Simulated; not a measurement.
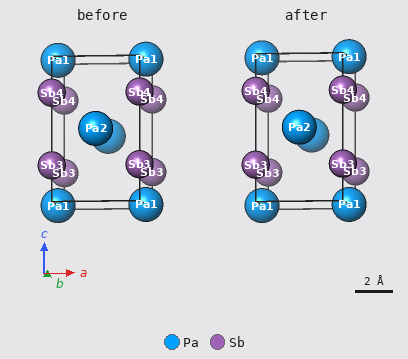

The structure of solid PaSb (built on the PtS type) (coarse preliminary run) before (left) and after (right) a relaxation, at one scale.

Style: spheres-only. Shown: the cell of the calculation, from a free direction.

Case: volume 45.985 Å^3/atom.

The calculation used DFT LDA, scalar-relativistic, plane waves, PAW. (plane-wave cutoff 420 eV; k-point mesh 4 × 4 × 4; occupations gaussian; smearing width 0.05 eV; collinear spin; cell relaxed at fixed volume; force threshold 0.04 eV/Å; at most 40 steps)

**Summarise the run.**

After 1 accepted move (2 points after the start) the energy has fallen by 13.3 meV per cell of the calculation. All forces vanish by symmetry, so only the cell relaxes. Pressure: −6.19 GPa at the start and −6.37 GPa at the end. The SCF was repeated once at an unchanged geometry on a basis and grid sized afresh for the cell, which shifted the energy by less than 0.05 meV per cell of the calculation at most. The atoms keep their places relative to the cell (all moves are under 0.005 Å). The drawn cell changes at constant volume: a = b 4.819 → 4.779 Å (−0.8 %), c 7.919 → 8.055 Å (+1.7 %). Near-neighbour distances that change, for instance: Pa1–Sb3 3.119 → 3.125 Å. The space group stays P4_2/mmc (No. 131). Cost: 34 s on 4 threads of Arm Neoverse N1 (shared host), peak memory 0.74 GiB.
